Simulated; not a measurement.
## Electronic structure of AlClH2S2 (SMILES [SH][Al]([SH])[Cl]) in real space

```tsv
atom	x (Å)	y (Å)	z (Å)
S	-0.2848	1.5881	-0.8253
Al	-0.4445	-0.2963	0.2633
S	0.0030	-0.4119	2.3918
Cl	-1.0377	-2.0558	-0.7249
H	-0.6646	1.0384	-2.0033
H	0.3035	0.9061	2.4880
```

These are results of RKS B3LYP-D4/def2-SVP, not measurements.

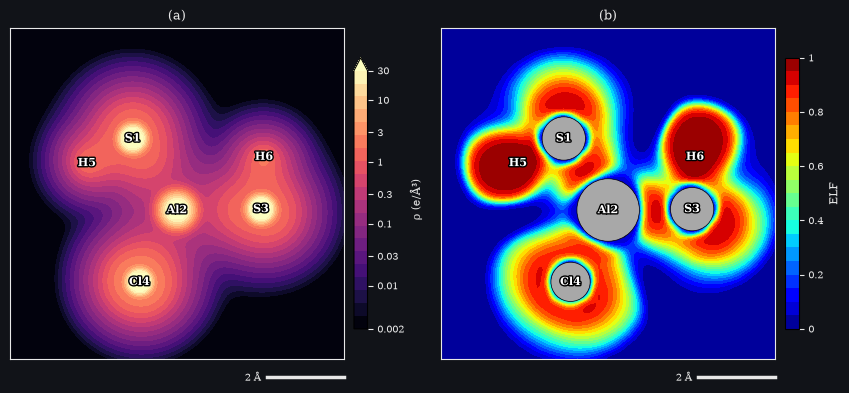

Figure 1. (a) electron density; (b) electron localisation function on the molecular plane. Grey discs cover the atomic cores in the ELF map.

Read the bonding off the picture.

- The plane passes through S, Al, Cl and H nuclei.
- Al–Cl (2.10 Å): the density is about 0.69 e/Å³ at the midpoint; the ELF peaks at about 0.90 in the valence shell of Cl, 0.9 Å from its nucleus, and is about 0.80 at the midpoint.
- Al–S (2.18 Å): ρ is about 0.68 e/Å³ halfway; the ELF peaks at about 0.95 in the valence shell of S, 0.9 Å from its nucleus, and is about 0.90 at the midpoint.
- S–H (1.35 Å): ρ is about 1.4 e/Å³ halfway; the ELF climbs to about 1 towards the hydrogen, as it does in any bond to H.
- The ELF also peaks beside Cl4, S3 and S1, away from the bonds: lone-pair regions.

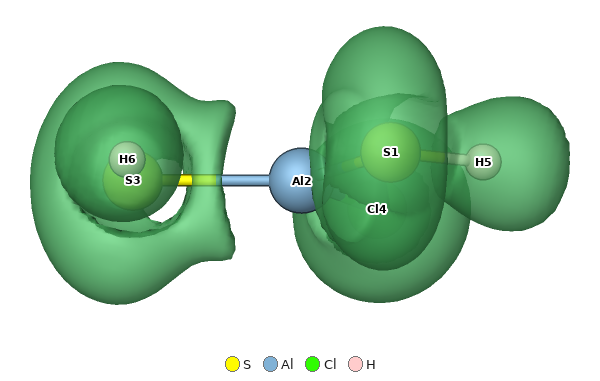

Figure 2. Isosurface of the electron localisation function at 0.8 (green), seen from one side. Only the valence region is drawn (cores and ρ < 0.01 e/Å³ removed).

What do the ELF domains correspond to?

At this value the surface marks out two regions around hydrogen nuclei, one region on Cl in which the atom's valence shell and bonds are merged and two regions on S in which the atom's valence shell and bonds are merged.

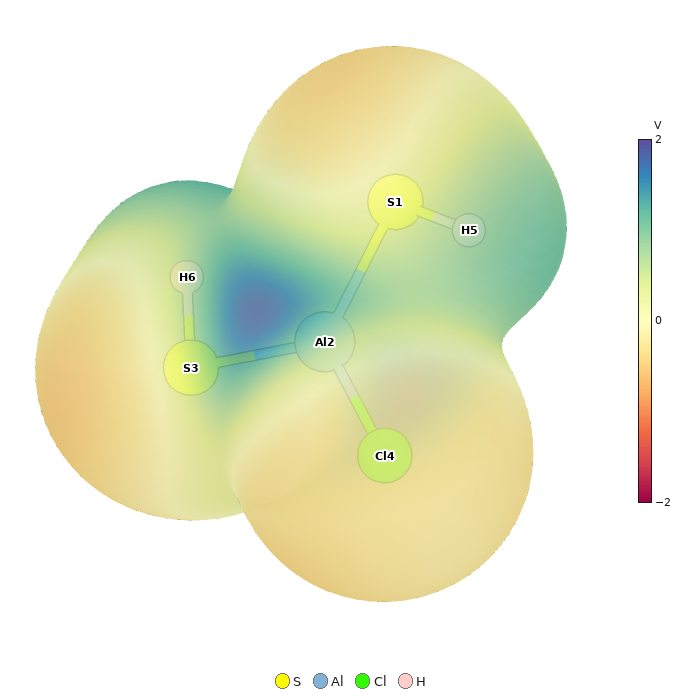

Figure 3. The electrostatic potential painted on the density surface at 0.001 e/bohr³, seen at a tilt; the colour scale runs from red (negative) to blue (positive).

Describe the electrostatic potential map.

The most negative region (about −0.5 V) lies over S3, the most positive (about +1.7 V) over Al2.

Cost: the B3LYP-D4/def2-SVP relaxation behind this (6 atoms in its input) took 43 s of wall time on one thread of Arm Neoverse V1. Command: `dft run input.yaml --threads 1 --pin off --max-ram 2048MiB --backend cpu --events-out ev --progress --plain --runs-dir out`. The host was shared with other jobs. The program was a development build.
